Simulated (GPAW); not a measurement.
## Screening of a field by 1T-NiS2 monolayer

How does 1T-NiS2 monolayer screen a perpendicular field?

Method: GPAW, PAW setups; layer in a repeated cell with vacuum, relaxation of atoms and in-plane cell, in the first sound run; inputs show where later runs differ, in GPAW 26.7.0.

## 1. The structure

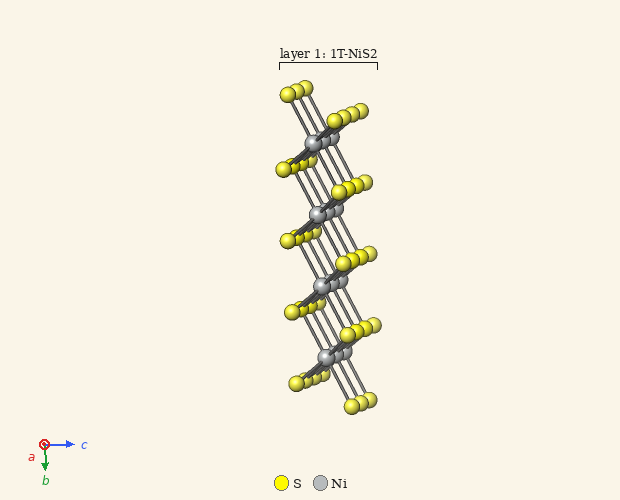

The starting structure, seen from the side, with the c axis across the page (sulfur yellow, nickel light grey). 2×3×1 cells are drawn. Some periodic images of atoms are drawn too.

The cell holds 3 atoms: 2 S and 1 Ni. Its edges and angles: a = 3.350 Å, b = 3.350 Å, c = 20.037 Å, α = 90.0°, β = 90.0°, γ = 120.0°. Vacuum lies along c.

As a file:

```cif
data_structure
_symmetry_space_group_name_H-M 'P 1'
_symmetry_Int_Tables_number 1
_cell_length_a 3.3500
_cell_length_b 3.3500
_cell_length_c 20.0374
_cell_angle_alpha 90.000
_cell_angle_beta 90.000
_cell_angle_gamma 120.000
_cell_volume 194.74
loop_
_atom_site_label
_atom_site_type_symbol
_atom_site_fract_x
_atom_site_fract_y
_atom_site_fract_z
_atom_site_occupancy
S1 S 0.66667 0.33333 0.44916 1
Ni2 Ni 0.00000 0.00000 0.50000 1
S3 S 0.33333 0.66667 0.55084 1
```

## 2. Relaxation

Forces are removed first; all later runs use this geometry.

run.py

```python
import json
import numpy as np
from ase import Atoms
from ase.filters import FrechetCellFilter
from ase.optimize import BFGS
from gpaw import GPAW, PW

slab = Atoms(
    ['S', 'Ni', 'S'],
    positions=[
        [1.67500, 0.96706, 9.00000],
        [0.00000, 0.00000, 10.01871],
        [-0.00000, 1.93412, 11.03741]],
    cell=[[3.35, 0.0, 0.0], [-1.675, 2.90119, 0.0], [0.0, 0.0, 20.0374]],
    pbc=[True, True, True])

slab.calc = GPAW(mode=PW(600), xc='PBE', kpts={'size': (9, 9, 1), 'gamma': True},
                 occupations={'name': 'fermi-dirac', 'width': 0.05}, nbands='160%',
                 convergence={'density': 1e-05}, maxiter=200,
                 symmetry={'tolerance': 1e-3}, txt='slab.txt')
result = {}
# The in-plane cell is free; stress needs a cell that repeats along all three vectors
path = []
opt = BFGS(FrechetCellFilter(slab, mask=[1, 1, 0, 0, 0, 1]), maxstep=0.2)
opt.attach(lambda: path.append((slab.get_potential_energy(), slab.positions.tolist(), slab.get_forces().tolist())))
result['relaxed'] = bool(opt.run(fmax=0.02, steps=45))
result['path'] = path
result['cell'] = slab.cell.tolist()
print('in-plane lattice', slab.cell.cellpar().round(4)[[0, 1, 5]])
energy = slab.get_potential_energy()
fermi = slab.calc.get_fermi_level()
v = slab.calc.get_electrostatic_potential().mean((0, 1)) - fermi
n = slab.calc.get_pseudo_density().mean((0, 1))
L = slab.cell[2, 2]
z = np.arange(len(v)) * L / len(v)
low, high = slab.positions[:, 2].min(), slab.positions[:, 2].max()
below, above = np.interp([low - 6.8, high + 6.8], z, v)
slopes = [np.interp(x, z, np.gradient(v, z)) for x in (low - 6.8, high + 6.8)]
eps = np.array([[slab.calc.get_eigenvalues(k, s) for k in range(len(slab.calc.get_ibz_k_points()))]
                for s in range(slab.calc.get_number_of_spins())]) - fermi
top, bottom = eps[eps < 0].max(), eps[eps > 0].min()
dipole = slab.get_dipole_moment()[2]
print(f'energy {energy:.4f} eV, Fermi level {fermi:.4f} eV, dipole {dipole:.5f} e A')
print(f'potential 6.8 A off the faces, from the Fermi level: lower {below:.4f} eV, upper {above:.4f} eV')
print(f'slope of the potential there: lower {slopes[0]:.5f}, upper {slopes[1]:.5f} eV/A')
print(f'nearest levels on the mesh: {top:.4f} and {bottom:.4f} eV')
print('magnetic moment', round(slab.get_magnetic_moment(), 3))
result.update(energy=energy, fermi=fermi, dipole=dipole, below=below, above=above, slopes=slopes, edges=[top, bottom],
              z=z.tolist(), v=v.tolist(), n=n.tolist(), positions=slab.positions.tolist(),
              forces=slab.get_forces(apply_constraint=False).tolist(), moments=slab.get_magnetic_moments().tolist())
json.dump(result, open('result.json', 'w'))
```

Command:

```sh
OMP_NUM_THREADS=1 OPENBLAS_NUM_THREADS=1 python run.py
```

Output:

```text
Step          Energy          fmax
BFGS:    0      -15.831465        2.158935
BFGS:    1      -15.981721        1.544202
BFGS:    2      -16.132983        0.361984
BFGS:    3      -16.140355        0.279092
BFGS:    4      -16.145580        0.312961
BFGS:    5      -16.153053        0.272098
BFGS:    6      -16.158437        0.142466
BFGS:    7      -16.160147        0.047212
BFGS:    8      -16.160321        0.006289
in-plane lattice [  3.3531   3.3531 120.    ]
energy -16.1602 eV, Fermi level -2.5521 eV, dipole 0.00007 e A
potential 6.8 A off the faces, from the Fermi level: lower 5.5557 eV, upper 5.5553 eV
slope of the potential there: lower 0.00012, upper 0.00008 eV/A
nearest levels on the mesh: -0.2752 and 0.3401 eV
magnetic moment 0.0
```

Elapsed: 3.8 min, on 1 thread of Arm Neoverse V2, shared host; peak memory 0.36 GiB.

This run has no spin polarisation, although Ni can carry a moment.

This step gave:

```
dipole along the normal                    : 6.57e-5 e·Å
levels nearest the Fermi level on the mesh : -0.2752, 0.3401 eV from the Fermi level
```

Table of electrostatic potential energy of an electron (without an applied field's), less the Fermi level, planar mean by z:

| z (Å) | electrostatic potential energy of an electron (without an applied field's), less the Fermi level, planar mean (eV) |
| --- | --- |
| 0 | 5.56 |
| 1 | 5.56 |
| 2 | 5.56 |
| 3 | 5.56 |
| 4 | 5.56 |
| 5 | 5.56 |
| 6 | 5.55 |
| 7 | 5.40 |
| 8 | 2.18 |
| 9 | -15.2 |
| 10 | -10.3 |
| 11 | -14.4 |
| 12 | 1.77 |
| 13 | 5.38 |
| 14 | 5.55 |
| 15 | 5.55 |
| 16 | 5.56 |
| 17 | 5.56 |
| 18 | 5.56 |
| 19 | 5.56 |

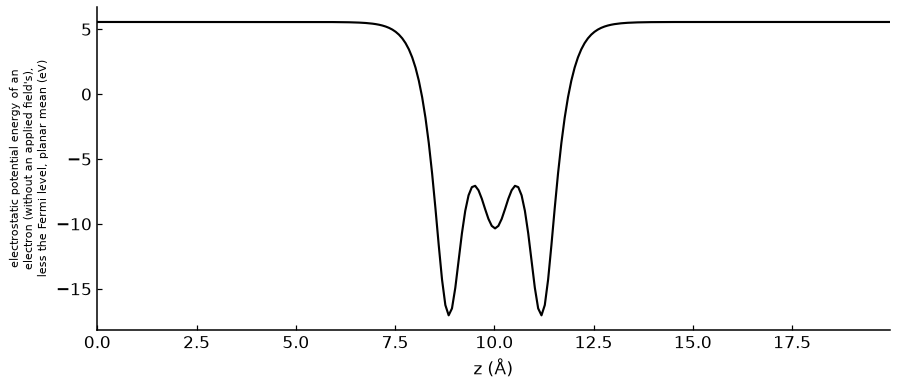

Electrostatic potential energy of an electron (without an applied field's), less the Fermi level, planar mean against z.

Table of pseudo valence density, planar mean by z:

| z (Å) | pseudo valence density, planar mean (e/Å³) |
| --- | --- |
| 4 | 0 |
| 6 | 4.0e-4 |
| 8 | 0.165 |
| 10 | 2.19 |
| 12 | 0.182 |
| 14 | 4.5e-4 |
| 16 | 0 |

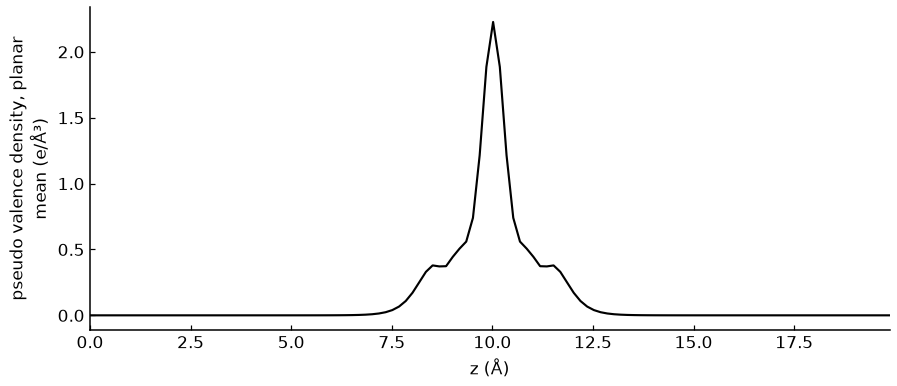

Pseudo valence density, planar mean against z.

The relaxation lowered the energy of the cell by 0.329 eV (energies extrapolated to zero smearing; the optimiser's log prints free energies). The largest force left on a free atom is 0.0063 eV/Å.

## 3. The slab's potential

With the geometry fixed, the planar mean of the potential gives the vacuum level on each side.

This step: GPAW, PAW setups; slab in vacuum (GPAW 26.7.0).

The cell differs from the one that the last finished run ended in (c 20.037 → 20.353 Å).

Edit run.py of step 2 so:

```diff
@@ -3,4 +3,2 @@
 from ase import Atoms
-from ase.filters import FrechetCellFilter
-from ase.optimize import BFGS
 from gpaw import GPAW, PW
@@ -10,21 +8,14 @@
     positions=[
-        [1.67500, 0.96706, 9.00000],
-        [0.00000, 0.00000, 10.01871],
-        [-0.00000, 1.93412, 11.03741]],
-    cell=[[3.35, 0.0, 0.0], [-1.675, 2.90119, 0.0], [0.0, 0.0, 20.0374]],
-    pbc=[True, True, True])
+        [1.67657, 0.96797, 9.00000],
+        [0.00000, 0.00000, 10.17643],
+        [-0.00000, 1.93593, 11.35285]],
+    cell=[[3.35314, 0.0, 0.0], [-1.67657, 2.90391, 0.0], [0.0, 0.0, 20.3528]],
+    pbc=[True, True, False])
 
-slab.calc = GPAW(mode=PW(600), xc='PBE', kpts={'size': (9, 9, 1), 'gamma': True},
+slab.calc = GPAW(mode=PW(400), xc='PBE', kpts={'size': (9, 9, 1), 'gamma': True},
                  occupations={'name': 'fermi-dirac', 'width': 0.05}, nbands='160%',
                  convergence={'density': 1e-05}, maxiter=200,
+                 poissonsolver={'dipolelayer': 'xy'},
                  symmetry={'tolerance': 1e-3}, txt='slab.txt')
 result = {}
-# The in-plane cell is free; stress needs a cell that repeats along all three vectors
-path = []
-opt = BFGS(FrechetCellFilter(slab, mask=[1, 1, 0, 0, 0, 1]), maxstep=0.2)
-opt.attach(lambda: path.append((slab.get_potential_energy(), slab.positions.tolist(), slab.get_forces().tolist())))
-result['relaxed'] = bool(opt.run(fmax=0.02, steps=45))
-result['path'] = path
-result['cell'] = slab.cell.tolist()
-print('in-plane lattice', slab.cell.cellpar().round(4)[[0, 1, 5]])
 energy = slab.get_potential_energy()
```

Output:

```text
energy -16.1001 eV, Fermi level -2.5995 eV, dipole 0.00040 e A
potential 6.8 A off the faces, from the Fermi level: lower 5.5612 eV, upper 5.5529 eV
slope of the potential there: lower 0.00002, upper -0.00002 eV/A
nearest levels on the mesh: -0.2769 and 0.3419 eV
magnetic moment 0.0
```

Run time: 18 s. Hardware: 1 thread; peak memory 0.18 GiB.

Numbers from this step:

```
dipole along the normal                    : 3.98e-4 e·Å
levels nearest the Fermi level on the mesh : -0.2769, 0.3419 eV from the Fermi level
upper work function                        : 5.553 eV
lower work function                        : 5.561 eV
upper ionisation energy                    : 5.830 eV
```

Table of electrostatic potential energy of an electron (without an applied field's), less the Fermi level, planar mean by z:

| z (Å) | electrostatic potential energy of an electron (without an applied field's), less the Fermi level, planar mean (eV) |
| --- | --- |
| 0 | 5.56 |
| 2 | 5.56 |
| 4 | 5.56 |
| 6 | 5.56 |
| 8 | 3.46 |
| 10 | -9.50 |
| 12 | -0.512 |
| 14 | 5.54 |
| 16 | 5.55 |
| 18 | 5.55 |
| 20 | 5.55 |

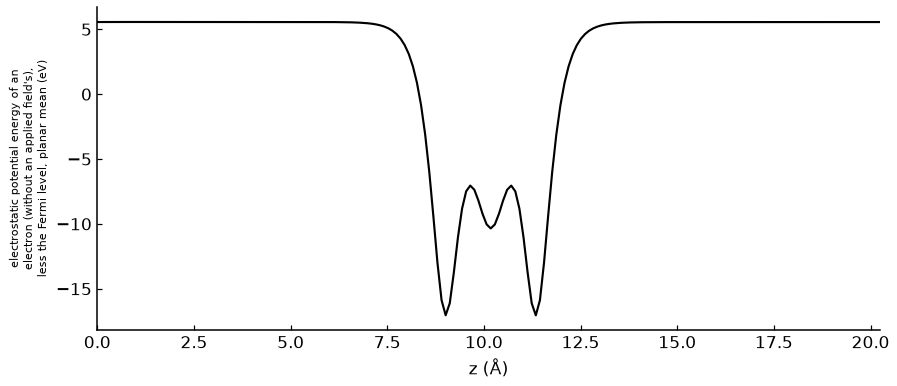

Electrostatic potential energy of an electron (without an applied field's), less the Fermi level, planar mean against z.

Pseudo valence density, planar mean against z:

| z (Å) | pseudo valence density, planar mean (e/Å³) |
| --- | --- |
| 5 | 1.5e-5 |
| 6 | 2.6e-4 |
| 7 | 0.00493 |
| 8 | 0.110 |
| 9 | 0.387 |
| 10 | 1.80 |
| 11 | 0.511 |
| 12 | 0.256 |
| 13 | 0.0153 |
| 14 | 7.1e-4 |
| 15 | 4.1e-5 |

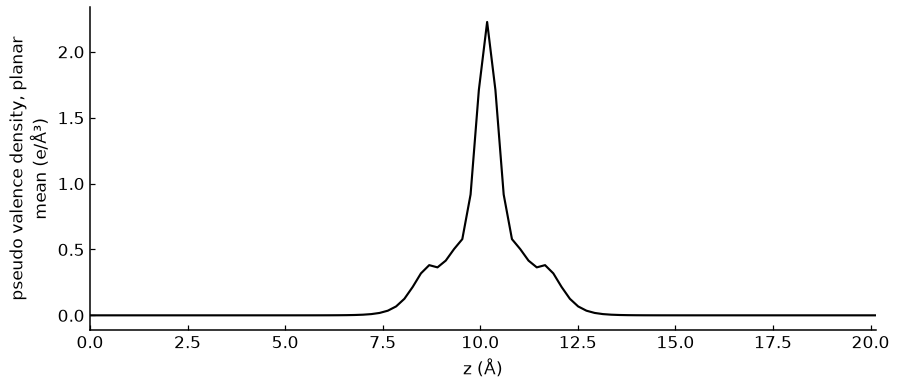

Pseudo valence density, planar mean against z.

The layer is gapped, so the Fermi level lies somewhere inside the gap, set by smearing and numerics, and these work functions are no property of the material; the band edges below the vacuum level are. The potential is flat to 1.9e-5 eV/Å where it is read, so the vacuum is wide enough.

## 4. Field on

A uniform field along the normal polarises the slab; the atoms stay fixed, so this is the electronic response alone.

Edit run.py of step 3 so:

```diff
@@ -4,2 +4,3 @@
 from gpaw import GPAW, PW
+from gpaw.external import ConstantElectricField
 
@@ -18,2 +19,3 @@
                  poissonsolver={'dipolelayer': 'xy'},
+                 external=ConstantElectricField(-0.2, [0, 0, 1]),
                  symmetry={'tolerance': 1e-3}, txt='slab.txt')
```

Output:

```text
energy -16.1049 eV, Fermi level -2.6015 eV, dipole -0.04814 e A
potential 6.8 A off the faces, from the Fermi level: lower 5.1126 eV, upper 6.0073 eV
slope of the potential there: lower 0.00002, upper 0.00000 eV/A
nearest levels on the mesh: -0.2769 and 0.3417 eV
magnetic moment 0.0
```

Elapsed: 71 s, on 1 thread; peak memory 0.25 GiB.

This step gave:

```yaml
dipole_along_the_normal: -0.04814 e·Å
levels_nearest_the_fermi_level_on_the_mesh: -0.2769, 0.3417 eV from the Fermi level
potential_below_the_slab_the_applied_field_s_own_ramp_left_out: 5.113 eV from the Fermi level
potential_above_the_slab_the_applied_field_s_own_ramp_left_out: 6.007 eV from the Fermi level
```

Table of electrostatic potential energy of an electron (without an applied field's), less the Fermi level, planar mean by z:

| z (Å) | electrostatic potential energy of an electron (without an applied field's), less the Fermi level, planar mean (eV) |
| --- | --- |
| 0 | 5.56 |
| 1 | 5.11 |
| 2 | 5.11 |
| 3 | 5.11 |
| 4 | 5.11 |
| 5 | 5.11 |
| 6 | 5.11 |
| 7 | 5.02 |
| 8 | 3.07 |
| 9 | -17.2 |
| 10 | -9.54 |
| 11 | -10.4 |
| 12 | -0.167 |
| 13 | 5.70 |
| 14 | 5.99 |
| 15 | 6.01 |
| 16 | 6.01 |
| 17 | 6.01 |
| 18 | 6.01 |
| 19 | 6.01 |
| 20 | 5.95 |

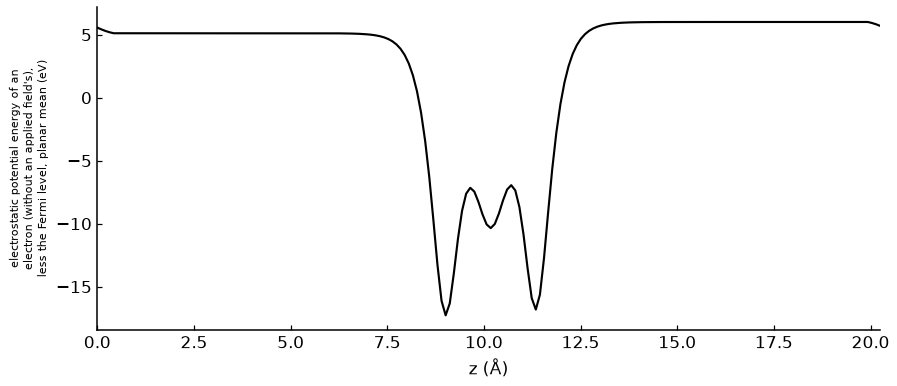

Electrostatic potential energy of an electron (without an applied field's), less the Fermi level, planar mean against z.

The dipole is now -0.0481 e Å, against 4.0e-4 in the run without a field.

## 5. In a field

Edit run.py of step 4 so:

```diff
@@ -19,3 +19,3 @@
                  poissonsolver={'dipolelayer': 'xy'},
-                 external=ConstantElectricField(-0.2, [0, 0, 1]),
+                 external=ConstantElectricField(-0.1, [0, 0, 1]),
                  symmetry={'tolerance': 1e-3}, txt='slab.txt')
```

Output:

```text
energy -16.1012 eV, Fermi level -2.6000 eV, dipole -0.02406 e A
potential 6.8 A off the faces, from the Fermi level: lower 5.3343 eV, upper 5.7815 eV
slope of the potential there: lower 0.00001, upper -0.00000 eV/A
nearest levels on the mesh: -0.2769 and 0.3417 eV
magnetic moment 0.0
```

The job ended after 68 s (1 thread; peak memory 0.25 GiB).

Numbers from this step:

```
dipole along the normal                                         : -0.02406 e·Å
potential below the slab, the applied field's own ramp left out : 5.334 eV from the Fermi level
potential above the slab, the applied field's own ramp left out : 5.782 eV from the Fermi level
```

Table of electrostatic potential energy of an electron (without an applied field's), less the Fermi level, planar mean by z:

| z (Å) | electrostatic potential energy of an electron (without an applied field's), less the Fermi level, planar mean (eV) |
| --- | --- |
| 0 | 5.56 |
| 1 | 5.33 |
| 2 | 5.33 |
| 3 | 5.33 |
| 4 | 5.33 |
| 5 | 5.33 |
| 6 | 5.33 |
| 7 | 5.24 |
| 8 | 3.26 |
| 9 | -17.1 |
| 10 | -9.52 |
| 11 | -10.5 |
| 12 | -0.338 |
| 13 | 5.48 |
| 14 | 5.76 |
| 15 | 5.78 |
| 16 | 5.78 |
| 17 | 5.78 |
| 18 | 5.78 |
| 19 | 5.78 |
| 20 | 5.76 |

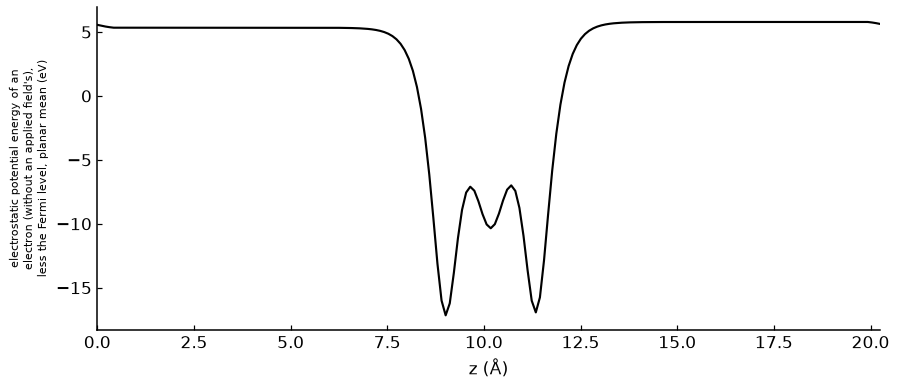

Electrostatic potential energy of an electron (without an applied field's), less the Fermi level, planar mean, plotted against z.

The dipole is now -0.0241 e Å, against 4.0e-4 in the run without a field.

## 6. In a field

Edit run.py of step 5 so:

```diff
@@ -19,3 +19,3 @@
                  poissonsolver={'dipolelayer': 'xy'},
-                 external=ConstantElectricField(-0.1, [0, 0, 1]),
+                 external=ConstantElectricField(-0.05, [0, 0, 1]),
                  symmetry={'tolerance': 1e-3}, txt='slab.txt')
```

Output:

```text
energy -16.1003 eV, Fermi level -2.5997 eV, dipole -0.01203 e A
potential 6.8 A off the faces, from the Fermi level: lower 5.4456 eV, upper 5.6692 eV
slope of the potential there: lower 0.00001, upper -0.00000 eV/A
nearest levels on the mesh: -0.2769 and 0.3417 eV
magnetic moment 0.0
```

Wall time 68 s (1 thread); peak memory 0.25 GiB.

Table of electrostatic potential energy of an electron (without an applied field's), less the Fermi level, planar mean by z:

| z (Å) | electrostatic potential energy of an electron (without an applied field's), less the Fermi level, planar mean (eV) |
| --- | --- |
| 0 | 5.56 |
| 2 | 5.45 |
| 4 | 5.45 |
| 6 | 5.44 |
| 8 | 3.36 |
| 10 | -9.51 |
| 12 | -0.423 |
| 14 | 5.65 |
| 16 | 5.67 |
| 18 | 5.67 |
| 20 | 5.66 |

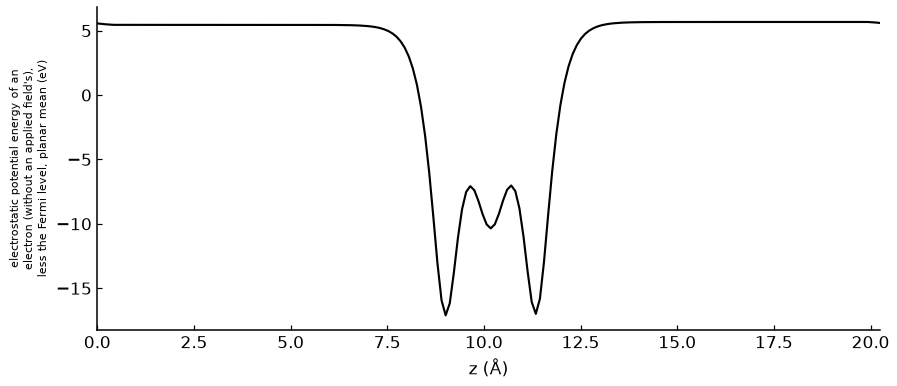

Electrostatic potential energy of an electron (without an applied field's), less the Fermi level, planar mean, plotted against z.

## 7. In a field

Edit run.py of step 6 so:

```diff
@@ -19,3 +19,3 @@
                  poissonsolver={'dipolelayer': 'xy'},
-                 external=ConstantElectricField(-0.05, [0, 0, 1]),
+                 external=ConstantElectricField(0.05, [0, 0, 1]),
                  symmetry={'tolerance': 1e-3}, txt='slab.txt')
```

Output:

```text
energy -16.1003 eV, Fermi level -2.5997 eV, dipole 0.01203 e A
potential 6.8 A off the faces, from the Fermi level: lower 5.6692 eV, upper 5.4456 eV
slope of the potential there: lower 0.00000, upper -0.00001 eV/A
nearest levels on the mesh: -0.2769 and 0.3417 eV
magnetic moment 0.0
```

Wall time 68 s (1 thread); peak memory 0.25 GiB.

## 8. In a field

Edit run.py of step 7 so:

```diff
@@ -19,3 +19,3 @@
                  poissonsolver={'dipolelayer': 'xy'},
-                 external=ConstantElectricField(0.05, [0, 0, 1]),
+                 external=ConstantElectricField(0.1, [0, 0, 1]),
                  symmetry={'tolerance': 1e-3}, txt='slab.txt')
```

Output:

```text
energy -16.1012 eV, Fermi level -2.6000 eV, dipole 0.02406 e A
potential 6.8 A off the faces, from the Fermi level: lower 5.7815 eV, upper 5.3343 eV
slope of the potential there: lower 0.00000, upper -0.00001 eV/A
nearest levels on the mesh: -0.2769 and 0.3417 eV
magnetic moment 0.0
```

It took 68 s on 1 thread; peak memory 0.25 GiB.

Electrostatic potential energy of an electron (without an applied field's), less the Fermi level, planar mean against z:

| z (Å) | electrostatic potential energy of an electron (without an applied field's), less the Fermi level, planar mean (eV) |
| --- | --- |
| 0 | 5.56 |
| 1 | 5.78 |
| 2 | 5.78 |
| 3 | 5.78 |
| 4 | 5.78 |
| 5 | 5.78 |
| 6 | 5.78 |
| 7 | 5.68 |
| 8 | 3.65 |
| 9 | -16.8 |
| 10 | -9.49 |
| 11 | -10.6 |
| 12 | -0.678 |
| 13 | 5.05 |
| 14 | 5.32 |
| 15 | 5.33 |
| 16 | 5.33 |
| 17 | 5.33 |
| 18 | 5.33 |
| 19 | 5.33 |
| 20 | 5.36 |

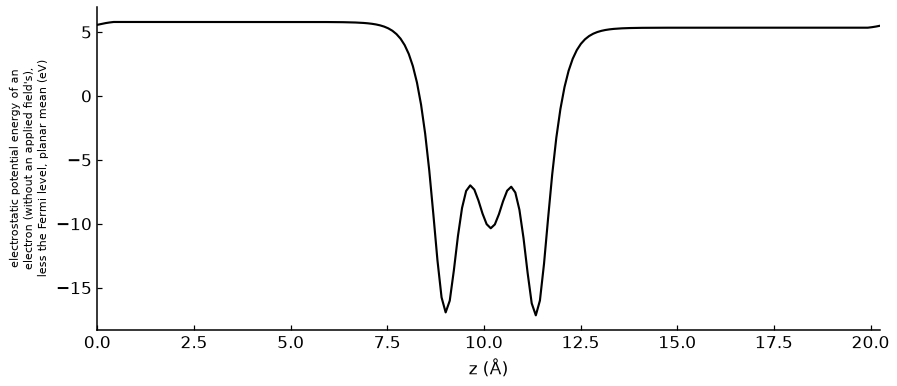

Electrostatic potential energy of an electron (without an applied field's), less the Fermi level, planar mean, plotted against z.

The dipole is now 0.0241 e Å, against 4.0e-4 in the run without a field.

[end of part 1 of 2]

[Logs are printed without paths, hosts, clocks, repeated set-up lines and the standing remarks that a program may print on its own settings, such as how far it seeks lower states.]

[Hosts, paths, dates, database ids (printed as entryN), source tags and the programs' standing remarks are cut or masked in the printed files.]
